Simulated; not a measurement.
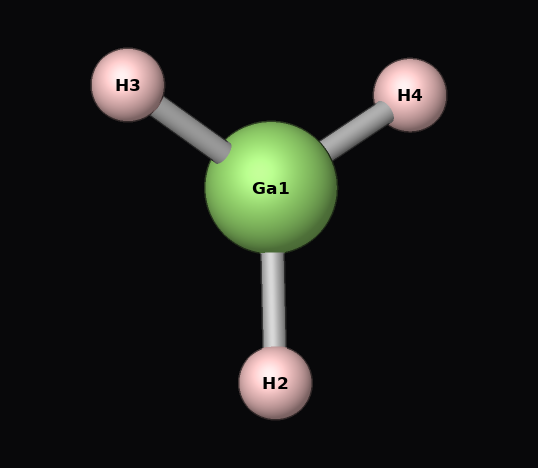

The questions are on Mulliken charges. The geometry was computed by an optimisation with PBE0-D4/def2-TZVP. Level of theory: RKS PBE0-D4/def2-TZVP.

Give the Mulliken charges atom by atom.

| atom | value (e) |
| --- | --- |
| Ga1 | 0.24 |
| H2 | −0.08 |
| H3 | −0.08 |
| H4 | −0.08 |

Mulliken values depend strongly on the basis set and can even reverse the polarity of a bond.

The PBE0-D4/def2-TZVP vibrational analysis behind this (4 atoms in its input) needed 5.5 s (wall time) on 2 threads of Arm Neoverse V2. The host was shared, so the time is rough. The program was a development build.
